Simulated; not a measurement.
# Emission and its phonon sideband, S = 21.8

A model of a colour centre with displaced harmonic modes; the modes are chosen for illustration and stand for no material. The left panel shows three vibrations and how strongly an electronic transition excites each, the right one the spectrum that follows at 0 K. The transition without any vibration lies at 6.451 eV (dashed).

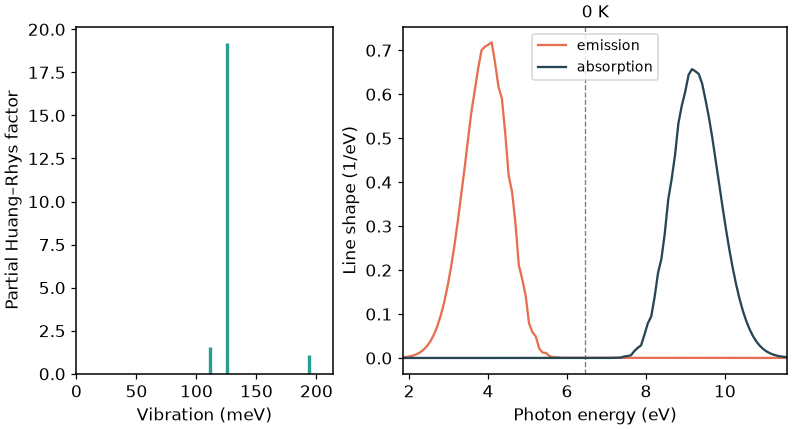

The Huang–Rhys factors add up to 21.84, the mean number of quanta that the transition leaves behind at low temperature. The mode at 125.6 meV carries the largest part of the relaxation energy, which is 2.80 eV in all. At absolute zero the zero-phonon line has a share exp(−21.84) = 3.3 × 10⁻¹⁰ of the line shape, before the factor of the photon energy that emission and absorption add, so the spectrum is all sideband. Emission peaks at 4.092 eV and absorption at 9.166 eV, on either side of the zero-phonon line.

Unless a measurement is named, the values are calculated.

Run time: 0.41 s on 1 thread of Intel Xeon 6975P-C (Granite Rapids), shared host (sum-sidebands (post-processing)).
